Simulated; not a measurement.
# TiS2 (model cell, started as fluorite): phonon inputs changed

Aim: a phonon run on TiS2 (model cell, started as fluorite) at the usual settings, then tests of other inputs against it.

Calculated with an electronic-structure code; DFT PBE, scalar-relativistic, plane waves, PAW.

The structure was built from a prototype and need not be the compound's stable phase.

## (1) Set-up

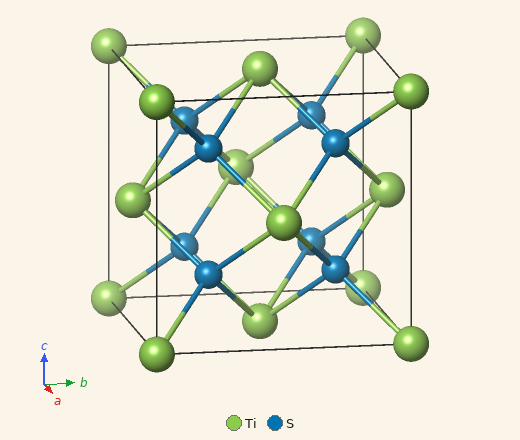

The cell as given, slightly off an axis (titanium green, sulfur blue). This picture shows the conventional cell, with its axes. Some periodic images of atoms are drawn too.

## (2) Zone-centre response

The cell comes from relaxations at this level that are not shown. The zone centre comes first: it holds the modes that light can see, as far as symmetry allows. No field response is asked, since the mesh shows no gap.

Input file input.yaml:

```yaml
crystal:
  lattice:
    - [0.0, 2.9972305615, 2.9972305615]
    - [2.9972305615, 0.0, 2.9972305615]
    - [2.9972305615, 2.9972305615, 0.0]
  atoms:
    - { symbol: Ti, position: [0.0, 0.0, 0.0] }
    - { symbol: S, position: [0.25, 0.25, 0.25] }
    - { symbol: S, position: [0.75, 0.75, 0.75] }
kpoints:
  mp_grid: { grid: [12, 12, 12] }
hamiltonian:
  xc: pbe
scf:
  occupations: { method: methfessel_paxton, width: 0.15 }
output:
  eigenvalues: true
phonons:
  method: dfpt
```

On the command line:

```
$ dft run input.yaml --threads 4 --pin off --max-ram 7168MiB --backend cpu --events-out ev --progress --plain --runs-dir out
```

Numbers of over 12 decimals in the logs are rounded to 6 here.

Log:

```text
zone centre: on kpoints.mp_grid the ground state, and the responses unless they are solved on pairs of k-points, stand on 163 of the mesh's 1728 k-points, reduced under 8 symmetry operations, with k and −k counted as one. Each operation leaves every solved displacement unchanged or reverses it
Engine: dft, aarch64-unknown-linux-gnu
Pseudopotentials: kind: paw
Pseudopotential: Ti, paw, valence charge 12, recommended cutoff 420 eV (normal), Ti.paw
Pseudopotential: S, paw, valence charge 6, recommended cutoff 420 eV (normal), S.paw
Functional definition: PBE
  parameter kappa = 0.804
  parameter beta = 0.066725
  exchange = pbe_x(kappa = kappa, mu = beta*pi^2/3)
  correlation = pbe_c(beta = beta)
Crystal: 3 atoms, lattice volume = 53.851 Å³
Basis set: ecut = 420 eV, 1067 PW (Γ), exchange–correlation on 60×60×60 points (8 copies of the dense FFT grid, shifted against one another)
Bands: 16, of which v1, the nominal top of the filled ones, is band 12 counted from 1 (11 counted from 0)
Symmetry: 48 space group operations
k-points: 163 of 1728 (irreducible under 8 space group operations, time reversal used)
Non-local potential: Ti, projectors of the file, l = 0: 3, l = 1: 2, l = 2: 3, l = 3: 1
Non-local potential: S, projectors of the file, l = 0: 2, l = 1: 2, l = 2: 2
PAW form: soft (Blöchl's): semilocal exchange-correlation on the pseudo side does not see the compensation charge
PAW one-centre angular grid: Ti, 590 points (default); XC on 64 Gauss nodes
PAW one-centre angular grid: S, 110 points (default); XC on 64 Gauss nodes
Initial density: superposition of atomic densities (neutral atoms: chi_scale 0, normalization atom), corrected by the library's trained network
Initial wavefunctions: pseudopotential atomic-orbital guess
Functional: x = pbe(κ = 0.804, μ = 0.219515), c = pbe(β = 0.066725)
SCF iter   1: F=—  HF=-4306.383708 eV  |F-HF|=—  |Δ(HF+E_count)|=         —  Δρ=4.23e-3  dr2=4.70e-3  ethr=1.77e-3  ⟨swp⟩=5.0  Hψ=13387  notcnv=0
preconditioner: auto → LDOS  [metal: Δε(μ)=0.005 eV  Ē_g=6.932 eV  σ=0.150 eV  W_gap=0.03  n_scr=14 (ndim 8)  ℏωp=20.2 eV  f_vac=0.022  D(μ)=3.93/eV (n_scr^D=58)  β→1.0]
SCF iter   2: F=—  HF=-4306.385348 eV  |F-HF|=—  |Δ(HF+E_count)|=   1.64e-3  S|Δr|=    0.00e0  Δρ=1.54e-3  dr2=2.34e-3  ethr=1.96e-5  ⟨swp⟩=2.7  Hψ=5999  notcnv=0
SCF iter   3: F=—  HF=-4306.385119 eV  |F-HF|=—  |Δ(HF+E_count)|=   2.29e-4  S|Δr|=    0.00e0  Δρ=5.77e-4  dr2=1.15e-4  ethr=9.76e-6  ⟨swp⟩=2.5  Hψ=3800  notcnv=0
SCF iter   4: F=—  HF=-4306.385134 eV  |F-HF|=—  |Δ(HF+E_count)|=   1.51e-5  S|Δr|=    0.00e0  Δρ=1.80e-4  dr2=1.55e-5  ethr=4.77e-7  ⟨swp⟩=2.0  Hψ=3752  notcnv=0
SCF iter   5: F=—  HF=-4306.385135 eV  |F-HF|=—  |Δ(HF+E_count)|=   1.48e-6  S|Δr|=    0.00e0  Δρ=4.94e-5  dr2=4.91e-7  ethr=6.45e-8  ⟨swp⟩=2.9  Hψ=4906  notcnv=0
SCF iter   6: F=—  HF=-4306.385136 eV  |F-HF|=—  |Δ(HF+E_count)|=   8.90e-7  S|Δr|=    0.00e0  Δρ=1.02e-5  dr2=4.96e-8  ethr=2.04e-9  ⟨swp⟩=2.9  Hψ=4816  notcnv=0
SCF iter   7: F=—  HF=-4306.385136 eV  |F-HF|=—  |Δ(HF+E_count)|=   1.19e-8  S|Δr|=    0.00e0  Δρ=1.52e-6  dr2=1.54e-9  ethr=2.07e-10  ⟨swp⟩=2.1  Hψ=3146  notcnv=0
SCF iter   8: F=-4306.385136 eV  HF=-4306.385136 eV  |F-HF|=9.09e-12  |Δ(HF+E_count)|=  3.08e-10  S|Δr|=    0.00e0  Δρ=1.12e-7  dr2=6.22e-12  ethr=1.00e-12  ⟨swp⟩=4.6  Hψ=13636  notcnv=0
SCF 1 converged in 8 iterations: F = -4306.385136 eV  dr2 = 6.22e-12
  greatest PAW one-centre occupation: 0.999 electrons in one spin orbital (limit 2), on the Ti atom at site 0 (counted from 0), in its partial waves of l = 0
DFPT response loops at Γ: preconditioner auto → Kerker (q_TF=auto, 2.384 Å⁻¹) (partly filled bands, converged f_vac=0.019); β = 1.00, the filter's whole step (`scf.mixing.beta` (0.50) is not read by the response loops under this deck's `scf.mixing.preconditioner`; to damp them name `kerker` or `kerker_dos`, under which they read `scf.mixing.beta`, and type it under 1.00, their step now; both keys bind the ground state too); Broyden in place of MSR1
SCF converged after 8 iterations
Stability not checked: this state was not tested for a lower state beside it, because cold or Methfessel-Paxton smearing, or corrected tetrahedra, fill the levels in a way that the test cannot read (fill_not_monotonic; see scf.lower_state_search)
Free energy (F): -4306.385136 eV
Harris-Foulkes:  -4306.385136 eV  (|F-HF|=9.09e-12)
Internal energy: -4306.386143 eV  (E = F + TS)
E sigma→0 (E₀):  -4306.385388 eV
Entropy (-TS):   0.001007 eV (0.336 meV/atom)
Fermi energy:    9.624428 eV
--- Per-component energies (eV) ---
  E_band       = -184.557026
  E_kinetic    = 484.891762
  E_local      = -1253.340635  (includes V_loc(G=0)·N_el)
  E_nonlocal   = 64.586972
  E_hartree    = 497.968025
  E_xc         = -292.279615
  E_vxc        = -297.636676  (∫ρ·V_xc dr)
  E_paw        = -2247.111802  (= ΣΔE_a)
  E_vpaw       = -178.994602  (= ΣTr[D̂ρ^β])
  E_aug_tail   = 0.000116  (compensation charges beyond the density's cutoff)
  E_ewald      = -1561.100967
  E_smearing   = 0.001007  (= −TS)
  E_closure    = 0.000000  (closes the sum)
  Σ components = -4306.385136   (vs F -4306.385136, Δ=0.00e0)
--- Band table (eV; the first three rows and the last of 163) ---
  k-point 0: bands = [... 8 lower, 4.4562, 8.9575, 8.9575, 8.9575, 9.3587, 9.3587, 12.4191, 12.4191]
  k-point 1: bands = [... 8 lower, 4.6107, 8.5577, 8.5577, 8.7204, 9.6822, 9.6822, 12.0823, 12.3191]
  k-point 2: bands = [... 8 lower, 5.0118, 8.0132, 8.0132, 8.1409, 9.9653, 9.9653, 11.5081, 12.1725]
  k-point 162: bands = [... 8 lower, 6.2241, 6.2241, 7.9091, 9.9096, 10.1113, 10.1611, 11.0608, 11.0608]
--- Phonons (Γ-DFPT): 2 representative perturbations + reference, on 163 of 1728 k-points (Σ response iterations 6) ---
  k mesh reduced under 8 symmetry operations, with k and −k counted as one. Each operation leaves every solved displacement unchanged or reverses it
  ASR residual: 1.637e-5 → 0.000e0 eV/Å²; symmetrization residual: 1.451e-6 eV/Å²
  ASR residual per site (eV/Å²): 2.99e-6 1.64e-5 1.64e-5
  Γ frequencies (cm⁻¹): 0.00 0.00 0.00 170.92 170.92 170.92 236.65 236.65 236.65
  non-analytic LO–TO correction: not included (Born effective charges unavailable; polar crystals: no LO–TO splitting at Γ)
```

Elapsed: 11 s, on 4 threads of Arm Neoverse V1, shared host; peak memory 0.76 GiB.

Reading the cycles: dr2 is the Hartree energy of the density residual (eV), the measure of convergence; HF is the Harris–Foulkes estimate of the energy, which meets the free energy F at convergence.

This step gave:

```
volume per atom                                         : 17.95 Å³
gap on the k-mesh                                       : 0 eV
sum-rule residual before enforcement                    : 1.64e-5 eV/Å²
point group                                             : m-3m
highest optical mode at the zone centre (no LO-TO term) : 236.7 cm⁻¹
lowest optical zone-centre mode                         : 170.9 cm⁻¹
```

Patterns of degenerate modes are one choice out of their space. Modes at Γ, with each element's share of the kinetic energy:

```tsv
mode	frequency (cm⁻¹)	symmetry	Ti %	S %
1	0.0	acoustic	43	57
2	0.0	acoustic	43	57
3	0.0	acoustic	43	57
4	170.9	T1u	57	43
5	170.9	T1u	57	43
6	170.9	T1u	57	43
7	236.7	T2g	0	100
8	236.7	T2g	0	100
9	236.7	T2g	0	100
```

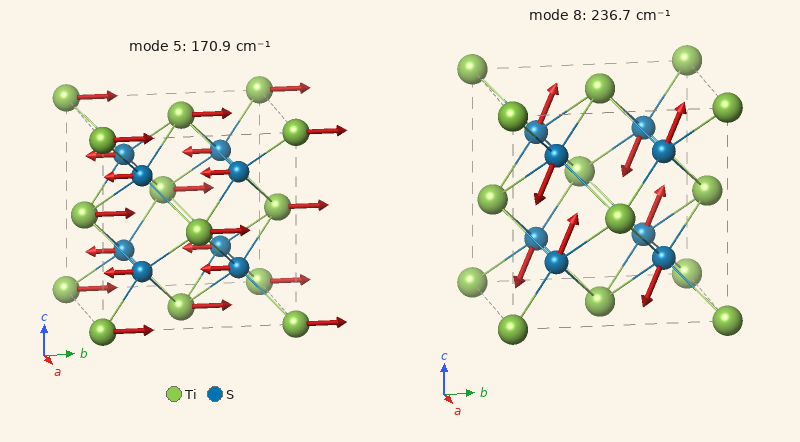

Displacement patterns of modes 5 and 8 at Γ; arrows are exaggerated. Some periodic images of atoms are drawn too.

Before it was imposed, the acoustic sum rule was missed by 1.6e-5 eV/Å². Small misses are needed for a sound result but don't prove that mesh and cutoff are converged. The lowest optical mode is real, 171 cm⁻¹.

## (3) Response at finite wavevector

Stability and thermal properties need the whole zone. Linear response on a 4×4×4 q mesh gives force constants as far as a supercell of that size would.

input.yaml: that of step 2 with these lines changed.

```diff
@@ -19 +19,8 @@
   method: dfpt
+  qmesh: [4, 4, 4]
+  temperatures: { t_max: 1000, t_step: 50 }
+  qpath:
+    path:
+      - [[0.0, 0.0, 0.0], [0.5, 0.0, 0.5], [0.625, 0.25, 0.625]]
+      - [[0.375, 0.375, 0.75], [0.0, 0.0, 0.0], [0.5, 0.5, 0.5], [0.5, 0.25, 0.75], [0.5, 0.0, 0.5]]
+    npoints: 10
```

Log:

```text
Warning: phonons: the dynamical matrix that this run interpolates holds no multipole term above the dipole-dipole one, and a site of this crystal is no centre of inversion, so its interpolated transverse optical and acoustic branches and sound speeds can stay off near Gamma, and the density of states and the thermodynamics with them. What a run solves at a wave vector of phonons.qpoints, Gamma apart, where the deck admits one, is free of this, and under fd what a larger phonons.supercell samples
[...]
Crystal: 3 atoms, lattice volume = 53.851 Å³
Basis set: ecut = 420 eV, 1067 PW (Γ), exchange–correlation on 60×60×60 points (8 copies of the dense FFT grid, shifted against one another)
Bands: 16, of which v1, the nominal top of the filled ones, is band 12 counted from 1 (11 counted from 0)
Symmetry: 48 space group operations
k-points: 72 of 1728
[...]
SCF iter   1: F=—  HF=-4306.383720 eV  |F-HF|=—  |Δ(HF+E_count)|=         —  Δρ=4.23e-3  dr2=4.70e-3  ethr=1.77e-3  ⟨swp⟩=5.0  Hψ=5895  notcnv=0
[...]
SCF iter   8: F=-4306.385136 eV  HF=-4306.385136 eV  |F-HF|=7.28e-12  |Δ(HF+E_count)|=  3.01e-10  S|Δr|=    0.00e0  Δρ=1.15e-7  dr2=6.52e-12  ethr=1.00e-12  ⟨swp⟩=4.6  Hψ=6033  notcnv=0
SCF 1 converged in 8 iterations: F = -4306.385136 eV  dr2 = 6.52e-12
[...]
iter 1 solved again at ethr=3.94e-8 eV; its pass at ethr=3.10e-3 eV (dr2=9.46e-6 eV) is discarded
SCF iter   1: F=—  HF=-4306.385136 eV  |F-HF|=—  |Δ(HF+E_count)|=         —  Δρ=2.17e-7  dr2=3.51e-11  ethr=3.94e-8  ⟨swp⟩=3.1  Hψ=9143  notcnv=0
eigensolver tolerance schedule: the retry pair's looser diagonalisation over-reported the residual by 269660.13 of it (diagonalisation noise at an unbounded share of the residual, at the tolerance the schedule requests for it); recorded, not acted on — ethr = c·dr2/N_el stays at c = 1.0e-1
[...]
SCF iter   2: F=—  HF=-4306.385136 eV  |F-HF|=—  |Δ(HF+E_count)|=   4.01e-7  S|Δr|=    0.00e0  Δρ=1.33e-7  dr2=7.54e-12  ethr=1.00e-12  ⟨swp⟩=2.9  Hψ=5374  notcnv=0
SCF iter   3: F=-4306.385136 eV  HF=-4306.385136 eV  |F-HF|=0.00e0  |Δ(HF+E_count)|=  1.82e-12  S|Δr|=    0.00e0  Δρ=4.29e-8  dr2=6.60e-13  ethr=1.00e-12  ⟨swp⟩=1.0  Hψ=2594  notcnv=0
SCF 2 converged in 3 iterations: F = -4306.385136 eV  dr2 = 6.60e-13
phonons: the bands overlap, so this run is a metal and interpolates without the dipole-dipole term. If the crystal is really an insulator or semiconductor, its LO-TO splitting is missing
NSCF: frozen V_eff on 72 k-points
[...]
DFPT response loops at q = (0, 0, 0) (fractional): preconditioner auto → Kerker (q_TF=auto, 2.384 Å⁻¹) (partly filled bands, converged f_vac=0.019); β = 1.00, the filter's whole step (`scf.mixing.beta` (0.50) is not read by the response loops under this deck's `scf.mixing.preconditioner`; to damp them name `kerker` or `kerker_dos`, under which they read `scf.mixing.beta`, and type it under 1.00, their step now; both keys bind the ground state too); Broyden in place of MSR1
[...]
SCF converged after 8 iterations
[...]
Free energy (F): -4306.385136 eV
[...]
Internal energy: -4306.386143 eV  (E = F + TS)
E sigma→0 (E₀):  -4306.385388 eV
Entropy (-TS):   0.001007 eV (0.336 meV/atom)
Fermi energy:    9.624428 eV
[...]
--- Band table (eV; the first three rows and the last of 72) ---
  k-point 0: bands = [... 8 lower, 4.4562, 8.9575, 8.9575, 8.9575, 9.3587, 9.3587, 12.4191, 12.4191]
  k-point 1: bands = [... 8 lower, 4.6107, 8.5577, 8.5577, 8.7204, 9.6822, 9.6822, 12.0823, 12.3191]
  k-point 2: bands = [... 8 lower, 5.0118, 8.0132, 8.0132, 8.1409, 9.9653, 9.9653, 11.5081, 12.1725]
  k-point 71: bands = [... 8 lower, 6.2241, 6.2241, 7.9091, 9.9096, 10.1113, 10.1611, 11.0608, 11.0608]
--- Phonons (Γ-DFPT): 2 representative perturbations + reference (Σ response iterations 6) ---
  ASR residual: 1.869e-5 → 0.000e0 eV/Å²; symmetrization residual: 1.133e-6 eV/Å²
  ASR residual per site (eV/Å²): 1.06e-5 1.87e-5 1.87e-5
  Γ frequencies (cm⁻¹): 0.00 0.00 0.00 170.92 170.92 170.92 236.65 236.65 236.65
--- Phonons (arbitrary-q DFPT): 8 irreducible q on the 4×4×4 mesh ---
  q = [0.0000, 0.0000, 0.0000] (star 1, of the zone-centre solve; hermiticity 5.61e-7, symmetrization 2.84e-12): -0.00 0.00 0.00 170.92 170.92 170.92 236.65 236.65 236.65
  q = [0.0000, 0.0000, 0.2500] (star 8, 2 solved perturbations on 936 of 1728 k-point pairs; hermiticity 7.70e-7, symmetrization 1.96e-12): 41.10 41.10 89.83 104.87 104.87 130.36 213.89 228.95 228.95
[...]
q = [0.0000, 0.2500, 0.2500] (star 6, 4 solved perturbations in 1608 linear systems a pass and spin channel, the states on 510 of 1728 k-point pairs; hermiticity 6.03e-7, symmetrization 3.63e-13): -66.75 -66.75 62.89 84.19 84.19 156.43 237.06 237.06 248.66
[...]
sum rule: each row above includes the acoustic sum rule's correction from the zone centre's row sums; it moved no ω² by more than (0.40 cm⁻¹)²
  mesh force constants: q→R imaginary residual 1.41e-17; ASR residual 1.869e-5 → 0.000e0 eV/Å²; symmetrization residual 1.776e-15 eV/Å²
  interpolated dispersion: 62 rows × 9 modes
  density of states and harmonic sums: on the 20×20×20 q-mesh, interpolated from the force constants of a 4×4×4 supercell (no non-analytic term)
  largest difference from the sums on the solved wave vectors: F 2.41e-2 eV, S 3.67e-5 and C_V 1.26e-5 eV/K
  zero-point energy: 0.069905 eV/cell   skipped modes (ω ≤ 0): 599, of them read as no rigid motion or as one in doubt: 596 (2.427e0 modes/cell left out, lowest -264.59 cm⁻¹)   left out of the sums: 2.70e-1 of the cell's modes: C_V's classical limit lies that fraction below 3 k_B per atom; for a crystal, a wire or a layer, F and S can be off by more, and a phonons.interpolated_qmesh denser along its periods is the remedy for the sampling
```

It took 5.9 min on 4 threads; peak memory 3.6 GiB; 23 min of CPU time.

This step gave:

```yaml
sum_rule_residual_before_enforcement: 1.87e-5 eV/Å²
lowest_frequency_on_the_path: -264.6 cm⁻¹
highest_frequency_on_the_path_or_at_a_solved_wavevector: 309 cm⁻¹
lowest_mode_on_the_q_mesh_acoustic_modes_at_gamma_apart: -264.6 cm⁻¹
```

Frequencies (cm⁻¹) solved at each irreducible wavevector; negative means imaginary. Frequencies by wavevector, by row:

```tsv
q in reciprocal lattice units	star	mode 1	mode 2	mode 3	mode 4	mode 5	mode 6	mode 7	mode 8	mode 9
0 0 0	1	0	0	0	170.9	170.9	170.9	236.7	236.7	236.7
0 0 0.25	8	41.1	41.1	89.8	104.9	104.9	130.4	213.9	228.9	228.9
0 0 -0.5	4	-70.7	-70.7	83.3	83.3	115.5	200.3	209.4	220.7	220.7
0 0.25 0.25	6	-66.8	-66.8	62.9	84.2	84.2	156.4	237.1	237.1	248.7
0 0.25 -0.5	24	-125.5	-88.3	-49.5	111	119.6	162.1	218.7	235.6	274.9
0 0.25 -0.25	12	-104.5	-36.9	25.3	114.1	155.4	179.3	186.7	231	253.7
0 -0.5 -0.5	3	-264.6	-110.3	-110.3	128	128	202.6	225.4	225.4	309
0.25 -0.5 -0.25	6	-168.7	-107.1	-104.9	101.9	101.9	172.9	172.9	270.8	282.7
```

Symmetry leaves 8 wavevectors to solve. The lowest mode among them, the acoustic zeros apart, lies at q = (0, -0.5, -0.5) and is imaginary, 264.6i cm⁻¹, so the energy falls along it.

(Continued in part 2 of 2.)

[Logs are printed without paths, hosts, clocks, repeated set-up lines and the standing remarks that a program may print on its own settings, such as how far it seeks lower states.]

[Hosts, paths, dates, database ids (printed as entryN), source tags and the programs' standing remarks are cut or masked in the printed files.]
